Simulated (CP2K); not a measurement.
# C2H5ClSi (SMILES ClC1C[SiH2]1) at PBE/DZVP-MOLOPT-SR-GTH (core potential)

Aim: the energy change on altering one bond length of C2H5ClSi at PBE/DZVP-MOLOPT-SR-GTH (core potential), from 2 runs. 

Program for the calculation: CP2K 2026.2.

## (1) The structure to begin with

The species is C2H5ClSi (9 atoms), meant as a singlet with charge 0. SMILES: `ClC1C[SiH2]1`. The shape is that of a PBE0-D4/def2-TZVP optimisation.

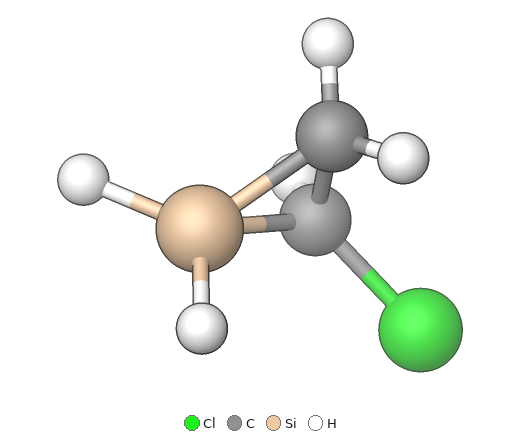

The structure, seen from a chosen angle (chlorine green, carbon grey, silicon light orange, hydrogen white).

## (2) The energy at PBE/DZVP-MOLOPT-SR-GTH (core potential)

The input, run.inp:

```
&FORCE_EVAL
 METHOD QS
 &DFT
  BASIS_SET_FILE_NAME BASIS_MOLOPT
  POTENTIAL_FILE_NAME GTH_POTENTIALS
  &QS
   METHOD GPW
   EPS_DEFAULT 1.0E-10
  &END
  &MGRID
   CUTOFF 400
   REL_CUTOFF 50
   NGRIDS 4
  &END
  # cluster boundary conditions
  &POISSON
   PERIODIC NONE
   POISSON_SOLVER MULTIPOLE
  &END
  # SCF settings
  &SCF
   SCF_GUESS ATOMIC
   EPS_SCF 1.0E-06
   MAX_SCF 30
   &OT
    MINIMIZER DIIS
    PRECONDITIONER FULL_ALL
   &END
   &OUTER_SCF
    EPS_SCF 1.0E-06
    MAX_SCF 8
   &END
  &END
  &XC
   &XC_FUNCTIONAL PBE
   &END
  &END
  # extra output
  &PRINT
   &MOMENTS
    PERIODIC F
    REFERENCE COM
    MAX_MOMENT 1
   &END
   &MO_CUBES
    NLUMO 1
    NHOMO -1
    WRITE_CUBE F
   &END
   &HIRSHFELD OFF
   &END
  &END
 &END
 # structure
 &SUBSYS
  &CELL
   ABC 9.7 10.4 11.4
   PERIODIC NONE
  &END
  &COORD
   Cl     3.922100     5.129150     3.519200
   C      4.089700     5.919250     5.083600
   C      5.462700     5.850850     5.759200
   Si     4.114800     4.970650     6.677400
   H      3.632700     6.902350     5.059000
   H      6.191600     5.223450     5.255300
   H      5.878000     6.794650     6.097600
   H      4.079500     3.497650     6.612200
   H      3.508400     5.577550     7.880800
  &END
  &KIND Cl
   BASIS_SET DZVP-MOLOPT-SR-GTH-q7
   POTENTIAL GTH-PBE-q7
  &END
  &KIND C
   BASIS_SET DZVP-MOLOPT-SR-GTH-q4
   POTENTIAL GTH-PBE-q4
  &END
  &KIND Si
   BASIS_SET DZVP-MOLOPT-SR-GTH-q4
   POTENTIAL GTH-PBE-q4
  &END
  &KIND H
   BASIS_SET DZVP-MOLOPT-SR-GTH-q1
   POTENTIAL GTH-PBE-q1
  &END
 &END
&END

&GLOBAL
 PROJECT run
 RUN_TYPE ENERGY
 PRINT_LEVEL MEDIUM
&END
```

Run with:

```sh
$ OMP_NUM_THREADS=1 cp2k.psmp run.inp > run.out
```

What it wrote:

```text
CP2K| version string:                                       CP2K version 2026.2
 CP2K| Input file name                                                   run.inp

 GLOBAL| Basis set file name                                        BASIS_MOLOPT
 GLOBAL| Potential file name                                      GTH_POTENTIALS
 GLOBAL| Coordinate file name                                      __STD_INPUT__
 GLOBAL| Method name                                                        CP2K
 GLOBAL| Project name                                                        run
 GLOBAL| Run type                                                         ENERGY
 GLOBAL| FFT library                                                       FFTW3
 GLOBAL| Diagonalization library                                       ScaLAPACK
 GLOBAL| Global print level                                               MEDIUM
 GLOBAL| Total number of message passing processes                             1
 GLOBAL| Number of threads for this process                                    1
 GLOBAL| CPU model name                                                  UNKNOWN

 CELL| Volume [angstrom^3]:                                          1150.032000
 CELL| Vector a [angstrom]:       9.700     0.000     0.000   |a| =     9.700000
 CELL| Vector b [angstrom]:       0.000    10.400     0.000   |b| =    10.400000
 CELL| Vector c [angstrom]:       0.000     0.000    11.400   |c| =    11.400000
 CELL| Angle (b,c), alpha [degree]:                                    90.000000
 CELL| Angle (a,c), beta  [degree]:                                    90.000000
 CELL| Angle (a,b), gamma [degree]:                                    90.000000
 CELL| Numerically orthorhombic:                                             YES
 CELL| Periodicity                                                          NONE

 GENERATE|  Preliminary Number of Bonds generated:                             0
 GENERATE|  Achieved consistency in connectivity generation.

 PW_GRID| Information for grid number                                          1
 PW_GRID| Cutoff [a.u.]                                                     24.5
 PW_GRID| spherical cutoff:                                                   NO
 PW_GRID|   Bounds   1              0      49                Points:          50
 PW_GRID|   Bounds   2              0      49                Points:          50
 PW_GRID|   Bounds   3              0      49                Points:          50
 PW_GRID| Volume element (a.u.^3)  0.6209E-01     Volume (a.u.^3)      7760.8007
 PW_GRID| Grid span                                                    HALFSPACE

 DFT| Spin restricted Kohn-Sham (RKS) calculation                            RKS
 DFT| Multiplicity                                                             1
 DFT| Number of spin states                                                    1
 DFT| Charge                                                                   0
 DFT| Self-interaction correction (SIC)                                       NO
 DFT| Cutoffs: density                                              1.000000E-10
 DFT|          gradient                                             1.000000E-10
 DFT|          tau                                                  1.000000E-10
 DFT|          cutoff_smoothing_range                               0.000000E+00
 DFT| XC density smoothing                                                  NONE
 DFT| XC derivatives                                                          PW

 FUNCTIONAL| PBE:

 QS| Method:                                                                 GPW
 QS| Density plane wave grid type                        NON-SPHERICAL FULLSPACE
 QS| Number of grid levels:                                                    4
 QS| Density cutoff [a.u.]:                                                200.0
 QS| Multi grid cutoff [a.u.]: 1) grid level                               200.0
 QS|                           2) grid level                                66.7
 QS|                           3) grid level                                22.2
 QS|                           4) grid level                                 7.4
 QS| Grid level progression factor:                                          3.0
 QS| Relative density cutoff [a.u.]:                                        25.0
 QS| Interaction thresholds: eps_pgf_orb:                                1.0E-05
 QS|                         eps_filter_matrix:                          0.0E+00
 QS|                         eps_core_charge:                            1.0E-12
 QS|                         eps_rho_gspace:                             1.0E-10
 QS|                         eps_rho_rspace:                             1.0E-10
 QS|                         eps_gvg_rspace:                             1.0E-05
 QS|                         eps_ppl:                                    1.0E-02
 QS|                         eps_ppnl:                                   1.0E-07

 ATOMIC KIND INFORMATION

  1. Atomic kind: Cl                                    Number of atoms:       1

     Orbital Basis Set                                     DZVP-MOLOPT-SR-GTH-q7

       Number of orbital shell sets:                                           1
       Number of orbital shells:                                               5
       Number of primitive Cartesian functions:                                4
[... 160 lines left out ...]
  Step     Update method      Time    Convergence         Total energy    Change
[... 1 line left out ...]
  Decoupling Energy:                                               0.0048677954
[... 1 line left out ...]
  Decoupling Energy:                                               0.0050096810
[... 1 line left out ...]
  Decoupling Energy:                                               0.0004201976
[... 1 line left out ...]
  Decoupling Energy:                                               0.0003925744
[... 1 line left out ...]
  Decoupling Energy:                                              -0.0000401048
[... 1 line left out ...]
  Decoupling Energy:                                               0.0000471003
[... 1 line left out ...]
  Decoupling Energy:                                               0.0000259935
[... 1 line left out ...]
  Decoupling Energy:                                               0.0000239044
[... 1 line left out ...]
  Decoupling Energy:                                               0.0000270360
[... 1 line left out ...]
  Decoupling Energy:                                               0.0000389456
[... 1 line left out ...]
  Decoupling Energy:                                               0.0000298090
[... 1 line left out ...]
  Decoupling Energy:                                               0.0000400089
[... 1 line left out ...]
  Decoupling Energy:                                               0.0000396454
[... 1 line left out ...]
  Decoupling Energy:                                               0.0000403517
[... 1 line left out ...]
  Decoupling Energy:                                               0.0000412419
[... 1 line left out ...]
  Decoupling Energy:                                               0.0000430760
[... 1 line left out ...]
  Decoupling Energy:                                               0.0000434141
[... 1 line left out ...]
  Decoupling Energy:                                               0.0000446924
[... 1 line left out ...]
  Decoupling Energy:                                               0.0000444458
[... 1 line left out ...]
  Decoupling Energy:                                               0.0000461367
[... 1 line left out ...]
  Decoupling Energy:                                               0.0000465379
[... 1 line left out ...]
  Decoupling Energy:                                               0.0000472696
[... 1 line left out ...]
  Decoupling Energy:                                               0.0000475365
[... 1 line left out ...]
  Decoupling Energy:                                               0.0000482446
[... 1 line left out ...]
  Decoupling Energy:                                               0.0000483612
[... 1 line left out ...]
  Decoupling Energy:                                               0.0000486562
[... 1 line left out ...]
  Decoupling Energy:                                               0.0000485880
[... 1 line left out ...]
  Decoupling Energy:                                               0.0000487898
[... 1 line left out ...]
  Decoupling Energy:                                               0.0000487614
[... 1 line left out ...]
  Decoupling Energy:                                               0.0000487967
[... 9 lines left out ...]
  Overlap energy of the core charge distribution:               0.00000110701233
  Self energy of the core charge distribution:                -77.69414587338433
  Core Hamiltonian energy:                                     20.80270864061103
  Hartree energy:                                              33.08578995030771
  Exchange-correlation energy:                                 -9.38045603980546

  Total energy:                                               -33.18610221525870

  outer SCF iter =    1 RMS gradient =   0.49E-04 energy =        -33.1861022153

  ----------------------------------- OT ---------------------------------------
  Minimizer      : DIIS                : direct inversion
                                         in the iterative subspace
                                         using   7 DIIS vectors
                                         safer DIIS on
  Preconditioner : FULL_ALL            : diagonalization, state selective
  Precond_solver : DEFAULT
  stepsize       :    0.15000000                  energy_gap     :    0.08000000
  eps_taylor     :   0.10000E-15                  max_taylor     :             4
  ----------------------------------- OT ---------------------------------------

  Step     Update method      Time    Convergence         Total energy    Change
  ------------------------------------------------------------------------------
  Decoupling Energy:                                               0.0000487645
     1 OT DIIS     0.15E+00    2.8     0.00007890       -33.1861023164 -1.01E-07
  Decoupling Energy:                                               0.0000484242
     2 OT DIIS     0.15E+00    1.4     0.00003005       -33.1861028748 -5.58E-07
  Decoupling Energy:                                               0.0000485620
     3 OT DIIS     0.15E+00    1.3     0.00001273       -33.1861029606 -8.58E-08
  Decoupling Energy:                                               0.0000484702
     4 OT DIIS     0.15E+00    1.4     0.00000348       -33.1861029699 -9.34E-09
  Decoupling Energy:                                               0.0000484762
     5 OT DIIS     0.15E+00    1.4     0.00000089       -33.1861029704 -5.03E-10

  *** SCF run converged in     5 steps ***

  Electronic density on regular grids:        -24.0000000000        0.0000000000
  Core density on regular grids:               23.9999999976       -0.0000000024
  Total charge density on r-space grids:       -0.0000000023
  Total charge density g-space grids:          -0.0000000023

  Overlap energy of the core charge distribution:               0.00000110701233
  Self energy of the core charge distribution:                -77.69414587338433
  Core Hamiltonian energy:                                     20.80259412675417
  Hartree energy:                                              33.08586810215222
  Exchange-correlation energy:                                 -9.38042043297854

  Total energy:                                               -33.18610297044415

  outer SCF iter =    2 RMS gradient =   0.89E-06 energy =        -33.1861029704
  outer SCF loop converged in   2 iterations or   35 steps

 !-----------------------------------------------------------------------------!
                     Mulliken Population Analysis

 #  Atom  Element  Kind  Atomic population                           Net charge
       1     Cl       1          7.037895                             -0.037895
       2     C        2          4.221104                             -0.221104
       3     C        2          4.244086                             -0.244086
[... 5 lines of this table left out ...]
       9     H        4          0.953203                              0.046797
 # Total charge                             24.000000                  0.000000

 !-----------------------------------------------------------------------------!

 ELECTRIC/MAGNETIC MOMENTS
  Reference Point [Bohr]              8.01652556     10.02073489      9.66670964
  Charges
    Electronic=    -24.00000000    Core=    24.00000000    Total=     0.00000000
  Dipoles are based on the traditional operator.
  Dipole moment [Debye]
    X=  0.3884169E+00 Y=  0.4942207E+00 Z=  0.1662082E+01  Total=      1.7769745

  Eigenvalues of the occupied subspace spin            1
 ---------------------------------------------
      -0.78858548     -0.69287974     -0.53145547     -0.47725789
      -0.42770756     -0.39862007     -0.34357995     -0.32252833
      -0.31594957     -0.27448306     -0.23951602     -0.21048408
 Fermi Energy [eV] :   -5.727563

  Using OT eigensolver for additional unoccupied orbitals spin            1
  Lowest Eigenvalues of the unoccupied subspace spin            1
 -----------------------------------------------------
 OT| Eigensolver reached convergence in 123 iterations
      -0.03115147

 HOMO - LUMO gap [eV] :    4.879888

 ENERGY| Total FORCE_EVAL ( QS ) energy [hartree]            -33.186102970444146

 MEMORY| Estimated peak process memory [MiB]                                 863

 -------------------------------------------------------------------------------
 ----                             MULTIGRID INFO                            ----
 -------------------------------------------------------------------------------
 count for grid        1:           9752          cutoff [a.u.]          200.00
 count for grid        2:           9794          cutoff [a.u.]           66.67
 count for grid        3:           5933          cutoff [a.u.]           22.22
 count for grid        4:           1344          cutoff [a.u.]            7.41
 total gridlevel count  :          26823

 -------------------------------------------------------------------------------
 -                                                                             -
 -                                T I M I N G                                  -
 -                                                                             -
 -------------------------------------------------------------------------------
 SUBROUTINE                       CALLS  ASD         SELF TIME        TOTAL TIME
                                MAXIMUM       AVERAGE  MAXIMUM  AVERAGE  MAXIMUM
 CP2K                                 1  1.0    0.146    0.146   49.918   49.918
 qs_energies                          1  2.0    0.000    0.000   49.348   49.348
 scf_env_do_scf                       1  3.0    0.000    0.000   48.590   48.590
 scf_env_do_scf_inner_loop           35  4.0    0.003    0.003   46.118   46.118
 qs_ks_update_qs_env                 37  5.0    0.000    0.000   41.570   41.570
 rebuild_ks_matrix                   35  6.0    0.000    0.000   41.568   41.568
 qs_ks_build_kohn_sham_matrix        35  7.0    0.004    0.004   41.568   41.568
 qs_vxc_create                       35  8.0    0.001    0.001   32.512   32.512
 xc_vxc_pw_create                    35  9.0    0.383    0.383   32.511   32.511
 fft_wrap_pw1pw2                    601 10.3    0.009    0.009   28.039   28.039
 fft_wrap_pw1pw2_200                388 11.8    3.809    3.809   27.218   27.218
 xc_rho_set_and_dset_create          35 10.0    0.248    0.248   19.819   19.819
 xc_pw_derive                       210 11.0    0.002    0.002   16.476   16.476
 fft3d_s                            602 12.3   13.915   13.915   13.924   13.924
 xc_functional_eval                  35 11.0    0.000    0.000   12.774   12.774
 -------------------------------------------------------------------------------

 -------------------------------------------------------------------------------
```

It took 50 s on 1 thread of Arm Neoverse V2, shared host; peak memory 0.87 GiB.

[end of part 1 of 2]
